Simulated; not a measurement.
# The pair H₂O···CH₃F: a pair, distance and slip

A grid of calculations on the pair H₂O···CH₃F, to see where the energy is lowest and how it rises around there.

The runs use an electronic-structure code; RKS PBE0-D4/def2-TZVPD.

### Step 1. Starting geometry

8 atoms, charge 0, spin multiplicity 1.

Atoms are counted from 1 here; the program's logs count them from 0.

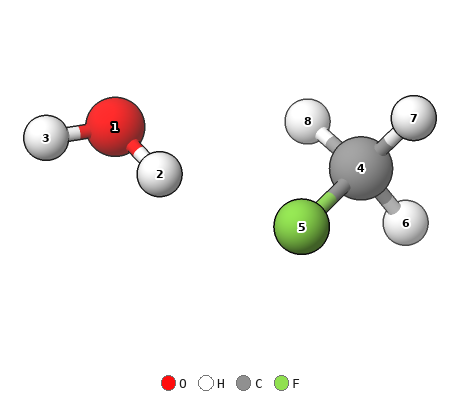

Start geometry, drawn with oxygen red, hydrogen white, carbon grey, fluorine green; atoms are numbered from 1 in the order of the file.

Coordinates:

```csv
atom,x (Å),y (Å),z (Å)
O1,0.49334,0.21989,-1.90076
H2,-0.21229,-0.22663,-1.39335
H3,0.28746,0.04240,-2.83201
C4,-0.06616,0.02801,1.27112
F5,-0.95020,-0.63548,0.39771
H6,0.30172,-0.70676,2.01350
H7,-0.62355,0.84305,1.77239
H8,0.76969,0.43562,0.67140
```

This geometry comes from a loose relaxation at PBE in a small basis, which is not shown.

### Step 2. Relaxing the molecule

Contents of input.yaml:

```yaml
crystal:
  periodic: [false, false, false]
  atoms:
    - { symbol: O, position_ang: [0.49334, 0.21989, -1.900762] }
    - { symbol: H, position_ang: [-0.212286, -0.226631, -1.393345] }
    - { symbol: H, position_ang: [0.287456, 0.042395, -2.832013] }
    - { symbol: C, position_ang: [-0.066158, 0.028007, 1.271116] }
    - { symbol: F, position_ang: [-0.950204, -0.635481, 0.397711] }
    - { symbol: H, position_ang: [0.30172, -0.706757, 2.013497] }
    - { symbol: H, position_ang: [-0.623555, 0.843052, 1.772395] }
    - { symbol: H, position_ang: [0.769687, 0.435624, 0.671401] }
basis:
  gaussian: { orbitals: def2-TZVPD }
hamiltonian:
  xc: pbe0
  dispersion: d4
output:
  forces: true
relax:
  f_tol: 0.003
  max_steps: 120
```

Command:

```
$ dft run input.yaml --threads 1 --pin off --max-ram 2560MiB --backend cpu --events-out ev --progress --plain --runs-dir out
```

Log (excerpt; [...] marks lines left out):

```text
Warning: RAYON_NUM_THREADS=1 ignored (pool sized by the plan → 1); use --threads N
[...]
Functional definition: PBE0
[...]
810 factors; their error is unknown
[...]
mean field -5878.75830346 eV, -216.0403828867 hartree, gradient 3.6e-5 eV, S^2 0.000000; 0 other end points of the search recorded, 0 dependent functions left out
[...]
reference -5878.75834430 eV, -216.0403843874 hartree; 14, 14 occupied and 148, 148 virtual orbitals, 810 factors
relax step   1: F+E_penalty+E_count = -5878.80769272 eV  Δ(F+E_penalty+E_count) = +0.000e0 eV  max|allowed force component| = 5.509e-1 eV/Å  Δτ_max = 0.0000 Å  (25 SCF iters, accepted)
[...]
relax step   6: F+E_penalty+E_count = -5878.83601831 eV  Δ(F+E_penalty+E_count) = -3.600e-5 eV  max|allowed force component| = 9.790e-3 eV/Å  Δτ_max = 0.0084 Å  (32 SCF iters, accepted)
[...]
relax step  11: F+E_penalty+E_count = -5878.83612625 eV  Δ(F+E_penalty+E_count) = -1.727e-5 eV  max|allowed force component| = 3.537e-2 eV/Å  Δτ_max = 0.0255 Å  (30 SCF iters, accepted)
[...]
relax step  16: F+E_penalty+E_count = -5878.83617940 eV  Δ(F+E_penalty+E_count) = -4.840e-6 eV  max|allowed force component| = 1.094e-3 eV/Å  Δτ_max = 0.0036 Å  (32 SCF iters, accepted)
[...]
relax step  19: F+E_penalty+E_count = -5878.83619181 eV  Δ(F+E_penalty+E_count) = -3.186e-6 eV  max|allowed force component| = 6.611e-3 eV/Å  Δτ_max = 0.0054 Å  (32 SCF iters, accepted)
[...]
relax step  20: F+E_penalty+E_count = -5878.83619313 eV  Δ(F+E_penalty+E_count) = -1.325e-6 eV  max|allowed force component| = 1.849e-3 eV/Å  Δτ_max = 0.0036 Å  (32 SCF iters, accepted)
810 factors; their error is unknown
[...]
mean field -5878.78756703 eV, -216.0414583031 hartree, gradient 7.2e-6 eV, S^2 0.000000; 1 other end points of the search recorded, 0 dependent functions left out
[...]
reference -5878.78760808 eV, -216.0414598117 hartree; 14, 14 occupied and 148, 148 virtual orbitals, 810 factors
Total energy: -5878.83623418 eV, -216.0432467880 hartree
Atom 0 at     0.426334     0.300115    -1.969608 Å, force    -0.001237    -0.001849    -0.000379 eV/Å
Atom 1 at    -0.229929    -0.149482    -1.425296 Å, force     0.000465     0.001185    -0.000214 eV/Å
Atom 2 at     0.360418    -0.107492    -2.835626 Å, force     0.000559     0.000739     0.000502 eV/Å
Atom 3 at    -0.066423     0.023081     1.290802 Å, force     0.000304     0.000103     0.000646 eV/Å
Atom 4 at    -0.938161    -0.595140     0.403300 Å, force     0.000132    -0.000272    -0.000138 eV/Å
Atom 5 at     0.303267    -0.728596     1.989608 Å, force    -0.000436     0.000636    -0.000400 eV/Å
Atom 6 at    -0.613199     0.801661     1.824450 Å, force     0.000534    -0.000577    -0.000355 eV/Å
Atom 7 at     0.757693     0.455952     0.722371 Å, force    -0.000321     0.000036     0.000338 eV/Å
Dipole moment:    -0.002036    -0.113480     0.196148 e Å
```

Run time: 74 s. Hardware: 1 thread of Arm Neoverse V2, shared host; peak memory 0.26 GiB.

Along the way:

```csv
step,energy from step 1 (eV),largest force component (eV/Å)
1,0.0000,0.5509
2,-0.0250,0.1937
3,-0.0280,0.0704
4,-0.0282,0.0229
5,-0.0283,0.0121
6,-0.0283,0.0098
7,-0.0284,0.0023
8,-0.0284,0.0653
9,-0.0284,0.0175
10,-0.0284,0.0007
11,-0.0284,0.0354
12,-0.0284,0.0190
13,-0.0285,0.0031
14,-0.0285,0.0254
15,-0.0285,0.0101
16,-0.0285,0.0011
17,-0.0285,0.0145
18,-0.0285,0.0130
19,-0.0285,0.0066
20,-0.0285,0.0018
```

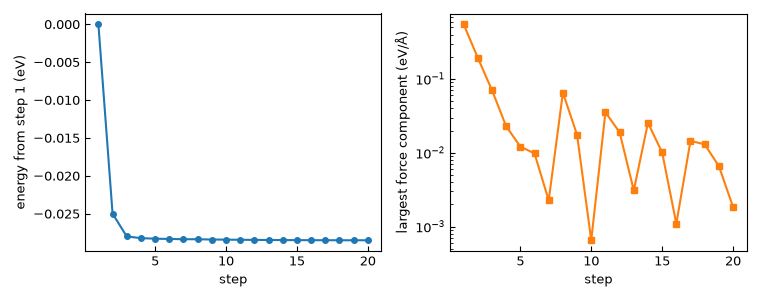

Energy and largest force along the relaxation.

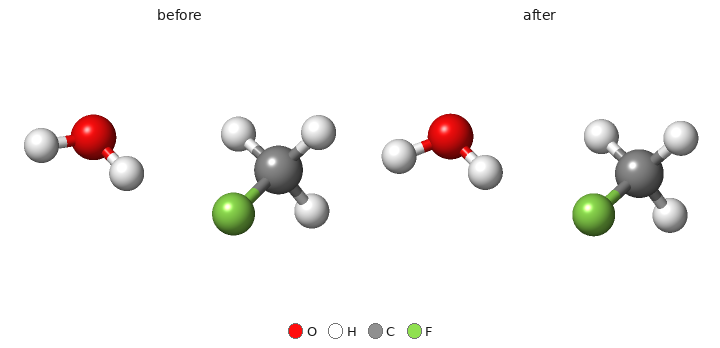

The geometry before (left) and after (right).

Close pairs (by a distance rule), those that changed most:

```csv
bond,before (Å),after (Å),change (Å)
C4–F5,1.409,1.389,-0.020
C4–H7,1.107,1.091,-0.017
C4–H6,1.107,1.091,-0.017
C4–H8,1.107,1.091,-0.016
O1–H2,0.977,0.964,-0.013
O1–H3,0.970,0.959,-0.011
```

### Step 3. The part CH3F alone, at the geometry typed

Contents of input.yaml:

```yaml
crystal:
  periodic: [false, false, false]
  atoms:
    - { symbol: C, position_ang: [-0.066423, 0.023081, 1.290802] }
    - { symbol: F, position_ang: [-0.938161, -0.59514, 0.4033] }
    - { symbol: H, position_ang: [0.303267, -0.728596, 1.989608] }
    - { symbol: H, position_ang: [-0.613199, 0.801661, 1.82445] }
    - { symbol: H, position_ang: [0.757693, 0.455952, 0.722371] }
basis:
  gaussian: { orbitals: def2-TZVPD }
hamiltonian:
  xc: pbe0
  dispersion: d4
output:
  forces: true
```

Command:

```
$ dft run input.yaml --threads 1 --pin off --max-ram 2560MiB --backend cpu --events-out ev --progress --plain --runs-dir out
```

Log (excerpt; [...] marks lines left out):

```text
Warning: RAYON_NUM_THREADS=1 ignored (pool sized by the plan → 1); use --threads N
[...]
[... 1 set-up line as earlier in the session ...]
[...]
524 factors; their error is unknown
[...]
mean field -3800.21542144 eV, -139.6553408595 hartree, gradient 1.4e-5 eV, S^2 0.000000; 0 other end points of the search recorded, 0 dependent functions left out
[...]
reference -3800.21545208 eV, -139.6553419853 hartree; 9, 9 occupied and 95, 95 virtual orbitals, 524 factors
Total energy: -3800.23850119 eV, -139.6561890244 hartree
Atom 0 at    -0.066423     0.023081     1.290802 Å, force    -0.295642    -0.205523    -0.262555 eV/Å
Atom 1 at    -0.938161    -0.595140     0.403300 Å, force     0.197711     0.140082     0.187536 eV/Å
Atom 2 at     0.303267    -0.728596     1.989608 Å, force     0.039154     0.016298     0.028359 eV/Å
Atom 3 at    -0.613199     0.801661     1.824450 Å, force     0.026022     0.030368     0.027934 eV/Å
Atom 4 at     0.757693     0.455952     0.722371 Å, force     0.032755     0.018775     0.018726 eV/Å
Dipole moment:     0.239693     0.170058     0.244207 e Å
```

Wall time 1.2 s (1 thread of Arm Neoverse V2, shared host); peak memory 0.13 GiB.

### Step 4. The part H2O alone, at the geometry typed

Contents of input.yaml:

```yaml
crystal:
  periodic: [false, false, false]
  atoms:
    - { symbol: O, position_ang: [0.426334, 0.300115, -1.969608] }
    - { symbol: H, position_ang: [-0.229929, -0.149482, -1.425296] }
    - { symbol: H, position_ang: [0.360418, -0.107492, -2.835626] }
basis:
  gaussian: { orbitals: def2-TZVPD }
hamiltonian:
  xc: pbe0
  dispersion: d4
output:
  forces: true
```

Command:

```
$ dft run input.yaml --threads 1 --pin off --max-ram 2560MiB --backend cpu --events-out ev --progress --plain --runs-dir out
```

Log (excerpt; [...] marks lines left out):

```text
Warning: RAYON_NUM_THREADS=1 ignored (pool sized by the plan → 1); use --threads N
[...]
[... 1 set-up line as earlier in the session ...]
[...]
286 factors; their error is unknown
[...]
mean field -2078.42898462 eV, -76.3808563749 hartree, gradient 1.4e-5 eV, S^2 0.000000; 0 other end points of the search recorded, 0 dependent functions left out
[...]
reference -2078.42901518 eV, -76.3808574982 hartree; 5, 5 occupied and 53, 53 virtual orbitals, 286 factors
Total energy: -2078.43327554 eV, -76.3810140635 hartree
Atom 0 at     0.426334     0.300115    -1.969608 Å, force    -0.095551    -0.031823     0.164698 eV/Å
Atom 1 at    -0.229929    -0.149482    -1.425296 Å, force     0.127594     0.071496    -0.146261 eV/Å
Atom 2 at     0.360418    -0.107492    -2.835626 Å, force    -0.032043    -0.039673    -0.018436 eV/Å
Dipole moment:    -0.238493    -0.283266    -0.106704 e Å
```

Wall time 0.39 s (1 thread of Arm Neoverse V2, shared host); peak memory 0.075 GiB.

### Step 5. Setting up the map

The axes are (1) separation of F5 and H2 along their line in the relaxed pair: 11 values from 1.689 to 4.289 Å; (2) sideways slip of O1, H2, H3: 11 values from −2.20 Å.

Nothing else is relaxed (both partners rigid). Energies count from the two partners far apart, frozen as in the relaxed pair, each in its own basis (no counterpoise correction). Points are written as (first, second).

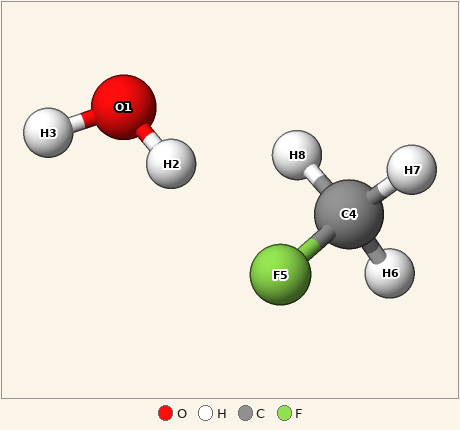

The geometry at (1.793 Å, −0.88 Å).

Below, 3 of the grid's runs; all are launched alike.

### Step 6. The run at (1.962 Å, 0.00 Å)

Contents of input.yaml:

```yaml
crystal:
  periodic: [false, false, false]
  atoms:
    - { symbol: O, position_ang: [0.40909, 0.289265, -1.925087] }
    - { symbol: H, position_ang: [-0.247172, -0.160332, -1.380775] }
    - { symbol: H, position_ang: [0.343174, -0.118343, -2.791105] }
    - { symbol: C, position_ang: [-0.066423, 0.023081, 1.290802] }
    - { symbol: F, position_ang: [-0.938161, -0.59514, 0.4033] }
    - { symbol: H, position_ang: [0.303267, -0.728596, 1.989608] }
    - { symbol: H, position_ang: [-0.613199, 0.801661, 1.82445] }
    - { symbol: H, position_ang: [0.757693, 0.455952, 0.722371] }
basis:
  gaussian: { orbitals: def2-TZVPD }
hamiltonian:
  xc: pbe0
  dispersion: d4
output:
  forces: true
```

Command:

```
$ dft run input.yaml --threads 1 --pin off --max-ram 2560MiB --backend cpu --events-out ev --progress --plain --runs-dir out
```

Log (excerpt; [...] marks lines left out):

```text
Warning: RAYON_NUM_THREADS=1 ignored (pool sized by the plan → 1); use --threads N
[...]
[... 1 set-up line as earlier in the session ...]
[...]
810 factors; their error is unknown
[...]
mean field -5878.78601140 eV, -216.0414011348 hartree, gradient 3.9e-5 eV, S^2 0.000000; 0 other end points of the search recorded, 0 dependent functions left out
[...]
reference -5878.78605229 eV, -216.0414026375 hartree; 14, 14 occupied and 148, 148 virtual orbitals, 810 factors
Total energy: -5878.83523323 eV, -216.0432100035 hartree
Atom 0 at     0.409090     0.289265    -1.925087 Å, force     0.011881     0.002531    -0.036577 eV/Å
Atom 1 at    -0.247172    -0.160332    -1.380775 Å, force    -0.000847     0.001023    -0.001050 eV/Å
Atom 2 at     0.343174    -0.118343    -2.791105 Å, force     0.005457     0.006544    -0.000337 eV/Å
Atom 3 at    -0.066423     0.023081     1.290802 Å, force     0.017739     0.012387     0.021190 eV/Å
Atom 4 at    -0.938161    -0.595140     0.403300 Å, force    -0.024522    -0.016339     0.021987 eV/Å
Atom 5 at     0.303267    -0.728596     1.989608 Å, force    -0.003426    -0.000640    -0.002160 eV/Å
Atom 6 at    -0.613199     0.801661     1.824450 Å, force    -0.001609    -0.002800    -0.002022 eV/Å
Atom 7 at     0.757693     0.455952     0.722371 Å, force    -0.004673    -0.002707    -0.001032 eV/Å
Dipole moment:    -0.002924    -0.114041     0.200392 e Å
```

Wall time 3.4 s (1 thread of Arm Neoverse V2, shared host); peak memory 0.25 GiB.

That is −15.8 kJ/mol from the zero.

### Step 7. Grid point (1.793 Å, −0.88 Å)

Edit input.yaml of step 6 so:

```diff
@@ -3,5 +3,5 @@
   atoms:
-    - { symbol: O, position_ang: [0.40909, 0.289265, -1.925087] }
-    - { symbol: H, position_ang: [-0.247172, -0.160332, -1.380775] }
-    - { symbol: H, position_ang: [0.343174, -0.118343, -2.791105] }
+    - { symbol: O, position_ang: [1.005499, 0.710434, -1.405592] }
+    - { symbol: H, position_ang: [0.349236, 0.260837, -0.86128] }
+    - { symbol: H, position_ang: [0.939583, 0.302826, -2.271611] }
     - { symbol: C, position_ang: [-0.066423, 0.023081, 1.290802] }
```

Command:

```
$ dft run input.yaml --threads 1 --pin off --max-ram 2560MiB --backend cpu --events-out ev --progress --plain --runs-dir out
```

Log (excerpt; [...] marks lines left out):

```text
Warning: RAYON_NUM_THREADS=1 ignored (pool sized by the plan → 1); use --threads N
[...]
[... 1 set-up line as earlier in the session ...]
[...]
810 factors; their error is unknown
[...]
mean field -5878.60508931 eV, -216.0347523706 hartree, gradient 2.7e-5 eV, S^2 0.000000; 0 other end points of the search recorded, 0 dependent functions left out
[...]
reference -5878.60513007 eV, -216.0347538684 hartree; 14, 14 occupied and 148, 148 virtual orbitals, 810 factors
Total energy: -5878.65695948 eV, -216.0366585642 hartree
Atom 0 at     1.005499     0.710434    -1.405592 Å, force     0.040981     0.022882    -0.060131 eV/Å
Atom 1 at     0.349236     0.260837    -0.861280 Å, force    -0.099392    -0.050799    -0.578023 eV/Å
Atom 2 at     0.939583     0.302826    -2.271611 Å, force    -0.016876    -0.007690    -0.019177 eV/Å
Atom 3 at    -0.066423     0.023081     1.290802 Å, force    -0.089451    -0.036297     0.338699 eV/Å
Atom 4 at    -0.938161    -0.595140     0.403300 Å, force     0.066097     0.032525    -0.083966 eV/Å
Atom 5 at     0.303267    -0.728596     1.989608 Å, force     0.013973     0.013639    -0.001660 eV/Å
Atom 6 at    -0.613199     0.801661     1.824450 Å, force     0.012017     0.003153     0.001453 eV/Å
Atom 7 at     0.757693     0.455952     0.722371 Å, force     0.072651     0.022586     0.402805 eV/Å
Dipole moment:    -0.011438    -0.120948     0.179236 e Å
```

It took 3.4 s on 1 thread of Arm Neoverse V2, shared host; peak memory 0.25 GiB.

Energy on the map's scale: 1.4 kJ/mol.

### Step 8. The run at (3.933 Å, −0.44 Å)

Edit input.yaml of step 7 so:

```diff
@@ -3,5 +3,5 @@
   atoms:
-    - { symbol: O, position_ang: [1.005499, 0.710434, -1.405592] }
-    - { symbol: H, position_ang: [0.349236, 0.260837, -0.86128] }
-    - { symbol: H, position_ang: [0.939583, 0.302826, -2.271611] }
+    - { symbol: O, position_ang: [1.431213, 0.955378, -3.534435] }
+    - { symbol: H, position_ang: [0.77495, 0.505781, -2.990122] }
+    - { symbol: H, position_ang: [1.365296, 0.547771, -4.400453] }
     - { symbol: C, position_ang: [-0.066423, 0.023081, 1.290802] }
```

Command:

```
$ dft run input.yaml --threads 1 --pin off --max-ram 2560MiB --backend cpu --events-out ev --progress --plain --runs-dir out
```

Log (excerpt; [...] marks lines left out):

```text
Warning: RAYON_NUM_THREADS=1 ignored (pool sized by the plan → 1); use --threads N
[...]
[... 1 set-up line as earlier in the session ...]
[...]
810 factors; their error is unknown
[...]
mean field -5878.67060750 eV, -216.0371601197 hartree, gradient 8.0e-6 eV, S^2 0.000000; 0 other end points of the search recorded, 0 dependent functions left out
[...]
reference -5878.67065595 eV, -216.0371619000 hartree; 14, 14 occupied and 148, 148 virtual orbitals, 810 factors
Total energy: -5878.70160961 eV, -216.0382994263 hartree
Atom 0 at     1.431213     0.955378    -3.534435 Å, force    -0.079509    -0.023170     0.173224 eV/Å
Atom 1 at     0.774950     0.505781    -2.990122 Å, force     0.100889     0.055821    -0.141214 eV/Å
Atom 2 at     1.365296     0.547771    -4.400453 Å, force    -0.036029    -0.041342    -0.012316 eV/Å
Atom 3 at    -0.066423     0.023081     1.290802 Å, force    -0.257582    -0.176922    -0.221591 eV/Å
Atom 4 at    -0.938161    -0.595140     0.403300 Å, force     0.172514     0.120014     0.132578 eV/Å
Atom 5 at     0.303267    -0.728596     1.989608 Å, force     0.036716     0.017043     0.022982 eV/Å
Atom 6 at    -0.613199     0.801661     1.824450 Å, force     0.026837     0.026847     0.022594 eV/Å
Atom 7 at     0.757693     0.455952     0.722371 Å, force     0.036163     0.021708     0.023743 eV/Å
Dipole moment:     0.000846    -0.112317     0.146765 e Å
```

Run time: 3 s. Hardware: 1 thread of Arm Neoverse V2, shared host; peak memory 0.23 GiB.

On the map this point reads −2.9 kJ/mol.

[end of part 1 of 2]
